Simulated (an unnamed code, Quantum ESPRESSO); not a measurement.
# AlPt in the L11 ordering: electron–phonon coupling with Quantum ESPRESSO, part 4 of 5

Each step names its level of theory.

So far, highest frequency, solved or plainly interpolated (cm⁻¹): step 4 (phonons and couplings with ph.x: Gaussian smearing of 0.2 eV) 380. The relaxed cell has a = 2.893, c = 12.140 Å (conventional setting).

The structure was built from a prototype and need not be the compound's stable phase.

## (6) Phonons and couplings with ph.x: Gaussian smearing of 0.2 eV (run 2)

Level of this step: DFT PBEsol, scalar-relativistic, plane waves, GBRV ultrasoft pseudopotentials (Quantum ESPRESSO).

ph.x gives each mode's frequency and linewidth; λ of a mode follows from Gaussian double-delta sums over the k mesh, here at four widths.

Contents of ph.in:

```
phonons and couplings
 &inputph
    prefix='x',
    outdir='./tmp',
    tr2_ph=1.0d-15,
    fildyn='x.dyn',
    fildvscf='dvscf',
    ldisp=.true.,
    nq1=2,
    nq2=2,
    nq3=2,
    electron_phonon='simple',
    el_ph_ngauss=0,
    el_ph_sigma=0.00734986,
    el_ph_nsigma=4,
    alpha_mix(1)=0.5,
    amass(1)=26.9815,
    amass(2)=195.084,
 /
```

On the command line:

```
$ OMP_NUM_THREADS=1 mpirun -n 4 ph.x -nk 4 -in ph.in > ph.x.log
```

The program printed:

```text
[banner, memory and clock lines left out]
Program PHONON v.7.5

     ./tmp/x.save/

     IMPORTANT: XC functional enforced from input :
     Exchange-correlation= PBESOL
                           (   1   4  10   8   0   0   0)
     Any further DFT definition will be discarded
     Please, verify this is what you really want

     G-vector sticks info

     negative rho (up, down):  1.786E-01 0.000E+00
     Reading collected, re-writing distributed wavefunctions in ./tmp/

     Dynamical matrices for ( 2, 2, 2)  uniform grid of q-points
     (   4 q-points):
       N         xq(1)         xq(2)         xq(3)
       1   0.000000000   0.000000000   0.000000000
       2   0.252610203   0.252610203  -0.817514181
       3   0.505220407  -0.564903977  -0.564903977
       4  -0.312293774  -0.312293774  -0.312293774

     Number and degeneracy of irreps per q-point
       N         xq(1)         xq(2)         xq(3)   N irreps
       1   0.000000000   0.000000000   0.000000000       4
        1   1   2   2
       2   0.252610203   0.252610203  -0.817514181       6
     No degeneracy
       3   0.505220407  -0.564903977  -0.564903977       6
     No degeneracy
       4  -0.312293774  -0.312293774  -0.312293774       4
        1   2   1   2

     Saving dvscf to file. Distribute only q points, not irreducible representations.

     Calculation of q =    0.0000000   0.0000000   0.0000000

     phonons and couplings

     bravais-lattice index     =            0
     lattice parameter (alat)  =       8.2730  a.u.
     unit-cell volume          =     197.9097 (a.u.)^3
     number of atoms/cell      =            2
     number of atomic types    =            2
     kinetic-energy cut-off    =      25.0000  Ry
     charge density cut-off    =     200.0000  Ry
     convergence threshold     =      1.0E-15
     beta                      =       0.5000
     number of iterations used =            4
     Exchange-correlation= PBESOL
                           (   1   4  10   8   0   0   0)

     celldm(1)=    8.27300  celldm(2)=    0.00000  celldm(3)=    0.00000
     celldm(4)=    0.00000  celldm(5)=    0.00000  celldm(6)=    0.00000

     crystal axes: (cart. coord. in units of alat)
               a(1) = (  0.8452  0.3779  0.3779 )
               a(2) = (  0.3779  0.8452  0.3779 )
               a(3) = (  0.3779  0.3779  0.8452 )

     reciprocal axes: (cart. coord. in units 2 pi/alat)
               b(1) = (  1.6350 -0.5052 -0.5052 )
               b(2) = ( -0.5052  1.6350 -0.5052 )
               b(3) = ( -0.5052 -0.5052  1.6350 )

     Atoms inside the unit cell:

     Cartesian axes

     site n.  atom      mass           positions (alat units)
        1  Al     26.9815   tau(    1) = (    0.00000    0.00000    0.00000  )
        2  Pt    195.0840   tau(    2) = (    0.80053    0.80053    0.80053  )

     Computing dynamical matrix for
                    q = (   0.0000000   0.0000000   0.0000000 )

     13 Sym.Ops. (with q -> -q+G )

     G cutoff =  346.7339  (   9527 G-vectors)     FFT grid: ( 40, 40, 40)
     G cutoff =  173.3669  (   3307 G-vectors)  smooth grid: ( 27, 27, 27)

     number of k points=    65  Gaussian smearing, width (Ry)=  0.0147

     PseudoPot. # 1 for Al read from file:
     ./pseudo/Al.upf
     Pseudo is Ultrasoft + core correction, Zval =  3.0
     Using radial grid of  893 points,  3 beta functions with:
                l(1) =   0
                l(2) =   1
                l(3) =   2
     Q(r) pseudized with  8 coefficients,  rinner =    0.900   0.900   0.900
                                                       0.900   0.900

     PseudoPot. # 2 for Pt read from file:
     ./pseudo/Pt.upf
     Pseudo is Ultrasoft + core correction, Zval = 16.0
     Using radial grid of  985 points,  6 beta functions with:
                l(1) =   0
                l(2) =   0
                l(3) =   1
                l(4) =   1
                l(5) =   2
                l(6) =   2
     Q(r) pseudized with  8 coefficients,  rinner =    1.300   1.300   1.300
                                                       1.300   1.300

     Mode symmetry, D_3d (-3m)  point group:

     Atomic displacements:
     There are    4 irreducible representations

     Representation     1      1 modes -  To be done

     Representation     2      1 modes -  To be done

     Representation     3      2 modes -  To be done

     Representation     4      2 modes -  To be done

     Alpha used in Ewald sum =   2.0000

     negative rho (up, down):  1.786E-01 0.000E+00

     Representation #   1 mode #   1

     Self-consistent Calculation

     Pert. #  1: Fermi energy shift (Ry) =     0.0000E+00     0.0000E+00

      thresh= 1.000E-02 alpha_mix =  0.500 |ddv_scf|^2 =  1.758E-06

     Pert. #  1: Fermi energy shift (Ry) =     1.1029E-24     0.0000E+00

      thresh= 1.326E-04 alpha_mix =  0.500 |ddv_scf|^2 =  3.358E-07

     Pert. #  1: Fermi energy shift (Ry) =    -2.7573E-25     0.0000E+00

      thresh= 5.795E-05 alpha_mix =  0.500 |ddv_scf|^2 =  1.346E-08

     Pert. #  1: Fermi energy shift (Ry) =     6.8932E-26     0.0000E+00

      thresh= 1.160E-05 alpha_mix =  0.500 |ddv_scf|^2 =  3.090E-11

     Pert. #  1: Fermi energy shift (Ry) =     0.0000E+00     0.0000E+00

      thresh= 5.558E-07 alpha_mix =  0.500 |ddv_scf|^2 =  2.389E-12

     Pert. #  1: Fermi energy shift (Ry) =     0.0000E+00     0.0000E+00

      thresh= 1.546E-07 alpha_mix =  0.500 |ddv_scf|^2 =  4.738E-14

     Pert. #  1: Fermi energy shift (Ry) =     0.0000E+00     0.0000E+00

      thresh= 2.177E-08 alpha_mix =  0.500 |ddv_scf|^2 =  3.040E-16

     End of self-consistent calculation

     Convergence has been achieved

     Representation #   2 mode #   2

     Self-consistent Calculation

     Pert. #  1: Fermi energy shift (Ry) =     0.0000E+00     0.0000E+00

      thresh= 1.000E-02 alpha_mix =  0.500 |ddv_scf|^2 =  2.022E-04

     Pert. #  1: Fermi energy shift (Ry) =     0.0000E+00     0.0000E+00

      thresh= 1.422E-03 alpha_mix =  0.500 |ddv_scf|^2 =  3.733E-05

     Pert. #  1: Fermi energy shift (Ry) =     0.0000E+00     0.0000E+00

      thresh= 6.110E-04 alpha_mix =  0.500 |ddv_scf|^2 =  1.263E-07

     Pert. #  1: Fermi energy shift (Ry) =     0.0000E+00     0.0000E+00

      thresh= 3.554E-05 alpha_mix =  0.500 |ddv_scf|^2 =  1.518E-09

     Pert. #  1: Fermi energy shift (Ry) =     0.0000E+00     0.0000E+00

      thresh= 3.896E-06 alpha_mix =  0.500 |ddv_scf|^2 =  5.453E-11

     Pert. #  1: Fermi energy shift (Ry) =     0.0000E+00     0.0000E+00

      thresh= 7.384E-07 alpha_mix =  0.500 |ddv_scf|^2 =  1.534E-12

     Pert. #  1: Fermi energy shift (Ry) =     0.0000E+00     0.0000E+00

[...]
PseudoPot. # 2 for Pt read from file:
     ./pseudo/Pt.upf
     Pseudo is Ultrasoft + core correction, Zval = 16.0
     Using radial grid of  985 points,  6 beta functions with:
[...]
Q(r) pseudized with  8 coefficients,  rinner =    1.300   1.300   1.300
                                                       1.300   1.300

     atomic species   valence    mass     pseudopotential
     Al                3.00    26.98150     Al( 1.00)
     Pt               16.00   195.08400     Pt( 1.00)

     12 Sym. Ops., with inversion, found

   Cartesian axes

     site n.     atom                  positions (alat units)
         1        Al     tau(   1) = (   0.0000000   0.0000000   0.0000000  )
         2        Pt     tau(   2) = (   0.8005283   0.8005283   0.8005283  )

     number of k points=   130  Gaussian smearing, width (Ry)=  0.0147

     Number of k-points >= 100: set verbosity='high' to print them.

     Dense  grid:     9527 G-vectors     FFT dimensions: (  40,  40,  40)

     Smooth grid:     3307 G-vectors     FFT dimensions: (  27,  27,  27)

     The potential is recalculated from file :
     ./tmp/_ph0/x.q_4/x.save/charge-density

     negative rho (up, down):  1.786E-01 0.000E+00
     Starting wfcs are   16 atomic +    3 random wfcs

     Band Structure Calculation
     Davidson diagonalization with overlap

     ethr =  5.26E-11,  avg # of iterations = 15.8

     End of band structure calculation

     Number of k-points >= 100: set verbosity='high' to print the bands.

     the Fermi energy is    16.2678 ev

     Writing config to output data dir ./tmp/_ph0/x.q_4/x.save/ :
     XML data file

     phonons and couplings

     bravais-lattice index     =            0
     lattice parameter (alat)  =       8.2730  a.u.
     unit-cell volume          =     197.9097 (a.u.)^3
     number of atoms/cell      =            2
     number of atomic types    =            2
     kinetic-energy cut-off    =      25.0000  Ry
     charge density cut-off    =     200.0000  Ry
     convergence threshold     =      1.0E-15
     beta                      =       0.5000
     number of iterations used =            4
     Exchange-correlation= PBESOL
                           (   1   4  10   8   0   0   0)

     celldm(1)=    8.27300  celldm(2)=    0.00000  celldm(3)=    0.00000
     celldm(4)=    0.00000  celldm(5)=    0.00000  celldm(6)=    0.00000

     crystal axes: (cart. coord. in units of alat)
               a(1) = (  0.8452  0.3779  0.3779 )
               a(2) = (  0.3779  0.8452  0.3779 )
               a(3) = (  0.3779  0.3779  0.8452 )

     reciprocal axes: (cart. coord. in units 2 pi/alat)
               b(1) = (  1.6350 -0.5052 -0.5052 )
               b(2) = ( -0.5052  1.6350 -0.5052 )
               b(3) = ( -0.5052 -0.5052  1.6350 )

     Atoms inside the unit cell:

     Cartesian axes

     site n.  atom      mass           positions (alat units)
        1  Al     26.9815   tau(    1) = (    0.00000    0.00000    0.00000  )
        2  Pt    195.0840   tau(    2) = (    0.80053    0.80053    0.80053  )

     Computing dynamical matrix for
                    q = (  -0.3122938  -0.3122938  -0.3122938 )

     13 Sym.Ops. (with q -> -q+G )

     G cutoff =  346.7339  (   9527 G-vectors)     FFT grid: ( 40, 40, 40)
     G cutoff =  173.3669  (   3307 G-vectors)  smooth grid: ( 27, 27, 27)

     number of k points=   130  Gaussian smearing, width (Ry)=  0.0147

     PseudoPot. # 1 for Al read from file:
     ./pseudo/Al.upf
     Pseudo is Ultrasoft + core correction, Zval =  3.0
     Using radial grid of  893 points,  3 beta functions with:
[...]
l(2) =   1
                l(3) =   2
     Q(r) pseudized with  8 coefficients,  rinner =    0.900   0.900   0.900
                                                       0.900   0.900

     PseudoPot. # 2 for Pt read from file:
     ./pseudo/Pt.upf
     Pseudo is Ultrasoft + core correction, Zval = 16.0
     Using radial grid of  985 points,  6 beta functions with:
                l(1) =   0
                l(2) =   0
                l(3) =   1
                l(4) =   1
                l(5) =   2
                l(6) =   2
     Q(r) pseudized with  8 coefficients,  rinner =    1.300   1.300   1.300
                                                       1.300   1.300

     Mode symmetry, D_3d (-3m)  point group:

     Atomic displacements:
     There are    4 irreducible representations

     Representation     1      1 modes -  To be done

     Representation     2      2 modes -  To be done

     Representation     3      1 modes -  To be done

     Representation     4      2 modes -  To be done

     Alpha used in Ewald sum =   2.0000

     negative rho (up, down):  1.786E-01 0.000E+00

     Representation #   1 mode #   1

     Self-consistent Calculation

[...]
End of self-consistent calculation

     Convergence has been achieved

     Representation #   2 modes #   2   3

     Self-consistent Calculation

[...]
End of self-consistent calculation

     Convergence has been achieved

     Representation #   3 mode #   4

     Self-consistent Calculation

[...]
thresh= 1.169E-08 alpha_mix =  0.500 |ddv_scf|^2 =  4.075E-16

     End of self-consistent calculation

     Convergence has been achieved

     Representation #   4 modes #   5   6

     Self-consistent Calculation

      thresh= 1.000E-02 alpha_mix =  0.500 |ddv_scf|^2 =  3.691E-08

      thresh= 1.921E-05 alpha_mix =  0.500 |ddv_scf|^2 =  8.328E-09

      thresh= 9.126E-06 alpha_mix =  0.500 |ddv_scf|^2 =  1.959E-11

      thresh= 4.426E-07 alpha_mix =  0.500 |ddv_scf|^2 =  2.779E-13

      thresh= 5.271E-08 alpha_mix =  0.500 |ddv_scf|^2 =  4.067E-14

      thresh= 2.017E-08 alpha_mix =  0.500 |ddv_scf|^2 =  1.404E-15

      thresh= 3.747E-09 alpha_mix =  0.500 |ddv_scf|^2 =  2.995E-18

     End of self-consistent calculation

     Convergence has been achieved

     Number of q in the star =    1
     List of q in the star:
          1  -0.312293774  -0.312293774  -0.312293774

     Diagonalizing the dynamical matrix

     q = (   -0.312293774  -0.312293774  -0.312293774 )

 **************************************************************************
     freq (    1) =       1.717203 [THz] =      57.279714 [cm-1]
     freq (    2) =       1.717203 [THz] =      57.279714 [cm-1]
     freq (    3) =       3.447832 [THz] =     115.007298 [cm-1]
     freq (    4) =       5.367842 [THz] =     179.051920 [cm-1]
     freq (    5) =       5.367842 [THz] =     179.051920 [cm-1]
     freq (    6) =      11.375633 [THz] =     379.450276 [cm-1]
 **************************************************************************

     Mode symmetry, D_3d (-3m)  point group:

     freq (   1-   2) =         57.3  [cm-1]   --> E_g  L_3
     freq (   3-   3) =        115.0  [cm-1]   --> A_1g L_1
     freq (   4-   5) =        179.1  [cm-1]   --> E_u  L_3'
     freq (   6-   6) =        379.5  [cm-1]   --> A_2u L_2'

     Gaussian Broadening:   0.007 Ry, ngauss=   0
     DOS =  2.342449 states/spin/Ry/Unit Cell at Ef= 16.274562 eV
     double delta at Ef =  0.051425
[...]
Gaussian Broadening:   0.015 Ry, ngauss=   0
     DOS =  3.246852 states/spin/Ry/Unit Cell at Ef= 16.267834 eV
     double delta at Ef = 21.863893
[...]
Gaussian Broadening:   0.022 Ry, ngauss=   0
     DOS =  3.789332 states/spin/Ry/Unit Cell at Ef= 16.254700 eV
     double delta at Ef = 46.124946
[...]
lambda(    5)=  0.0014   gamma=    0.14 GHz
     lambda(    6)=  0.0143   gamma=    6.70 GHz

     Gaussian Broadening:   0.029 Ry, ngauss=   0
     DOS =  4.176165 states/spin/Ry/Unit Cell at Ef= 16.244468 eV
     double delta at Ef = 56.136799
     lambda(    1)=  0.3044   gamma=    3.58 GHz
     lambda(    2)=  0.3044   gamma=    3.58 GHz
     lambda(    3)=  0.0170   gamma=    0.81 GHz
     lambda(    4)=  0.0020   gamma=    0.23 GHz
     lambda(    5)=  0.0020   gamma=    0.23 GHz
     lambda(    6)=  0.0360   gamma=   18.58 GHz
```

Numbers from this step:

```
highest frequency, solved or plainly interpolated : 379.5 cm⁻¹
omega log against width                           : 13.72, 13.76, 12.93, 12.82 meV, at widths 0.1 to 0.4 eV
```

As ph.x prints them, no sum rule imposed; at the zone centre the sum is no linewidth. Double-delta sums:

| q1 | q2 | q3 | star | mode | omega (meV) | lambda_q, sigma 0.1 eV | lambda_q, sigma 0.2 eV | lambda_q, sigma 0.3 eV | lambda_q, sigma 0.4 eV | half width at sigma 0.2 (meV) |
| --- | --- | --- | --- | --- | --- | --- | --- | --- | --- | --- |
| 0 | 0 | 0 | 1 | 1 | -1.198 | 0 | 0 | 0 | 0 | 0 |
| 0 | 0 | 0 | 1 | 2 | -1.198 | 0 | 0 | 0 | 0 | 0 |
| 0 | 0 | 0 | 1 | 3 | -1.037 | 0 | 0 | 0 | 0 | 0 |
| 0 | 0 | 0 | 1 | 4 | 20.33 | 0 | 2.00e-4 | 0.0042 | 0.0097 | 8.27e-5 |
| 0 | 0 | 0 | 1 | 5 | 20.33 | 0 | 2.00e-4 | 0.0042 | 0.0097 | 8.27e-5 |
| 0 | 0 | 0 | 1 | 6 | 39.04 | 0 | 0 | 3.00e-4 | 8.00e-4 | 0 |
| 0 | 0 | -0.5 | 3 | 1 | 9.235 | 0.0158 | 0.1283 | 0.1403 | 0.1294 | 0.008189 |
| 0 | 0 | -0.5 | 3 | 2 | 10.94 | 0.0396 | 0.1023 | 0.097 | 0.0976 | 0.009181 |
| 0 | 0 | -0.5 | 3 | 3 | 19.61 | 0.0068 | 0.0142 | 0.0111 | 0.0102 | 0.004094 |
| 0 | 0 | -0.5 | 3 | 4 | 27.78 | 0.0082 | 0.022 | 0.022 | 0.019 | 0.01274 |
| 0 | 0 | -0.5 | 3 | 5 | 39.47 | 0.0294 | 0.1501 | 0.1396 | 0.116 | 0.1752 |
| 0 | 0 | -0.5 | 3 | 6 | 40.54 | 0.0114 | 0.0358 | 0.0319 | 0.0284 | 0.04417 |
| 0 | -0.5 | -0.5 | 3 | 1 | 9.698 | 0.1002 | 0.0861 | 0.0677 | 0.0585 | 0.006079 |
| 0 | -0.5 | -0.5 | 3 | 2 | 10.09 | 0.0054 | 0.1467 | 0.1579 | 0.1292 | 0.01121 |
| 0 | -0.5 | -0.5 | 3 | 3 | 16.89 | 4.00e-4 | 0.0138 | 0.0278 | 0.0324 | 0.002936 |
| 0 | -0.5 | -0.5 | 3 | 4 | 26.44 | 2.00e-4 | 0.004 | 0.0054 | 0.0052 | 0.002109 |
| 0 | -0.5 | -0.5 | 3 | 5 | 36.94 | 1.00e-4 | 0.0036 | 0.0087 | 0.0114 | 0.003722 |
| 0 | -0.5 | -0.5 | 3 | 6 | 40.66 | 0 | 1.00e-4 | 3.00e-4 | 0.0011 | 8.27e-5 |
| -0.5 | -0.5 | -0.5 | 1 | 1 | 7.102 | 6.00e-4 | 0.1756 | 0.2982 | 0.3044 | 0.006658 |
| -0.5 | -0.5 | -0.5 | 1 | 2 | 7.102 | 6.00e-4 | 0.1756 | 0.2982 | 0.3044 | 0.006658 |
| -0.5 | -0.5 | -0.5 | 1 | 3 | 14.26 | 0 | 0.0018 | 0.0098 | 0.017 | 2.89e-4 |
| -0.5 | -0.5 | -0.5 | 1 | 4 | 22.2 | 0 | 5.00e-4 | 0.0014 | 0.002 | 2.07e-4 |
| -0.5 | -0.5 | -0.5 | 1 | 5 | 22.2 | 0 | 5.00e-4 | 0.0014 | 0.002 | 2.07e-4 |
| -0.5 | -0.5 | -0.5 | 1 | 6 | 47.05 | 0 | 0.0018 | 0.0143 | 0.036 | 0.002936 |

Mean over the q mesh without its centre; few wavevectors enter, so none of the widths can be taken as converged. The coupling constant λ, lambda by Gaussian width:

```csv
Gaussian width (eV),"coupling constant λ, lambda"
0.100,0.0934
0.200,0.354
0.300,0.393
0.400,0.369
```

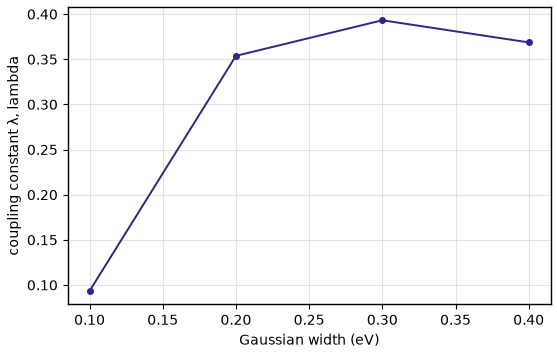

Coupling constant λ, lambda, plotted against Gaussian width.

λ runs from 0.0934 at 0.1 eV to 0.369 at 0.4 eV.

(Part 4 of 5 ends here.)

[Logs are printed without paths, hosts, clocks, repeated set-up lines and the standing remarks that a program may print on its own settings, such as how far it seeks lower states.]

[Hosts, paths, dates, database ids (printed as entryN), source tags and the programs' standing remarks are cut or masked in the printed files.]
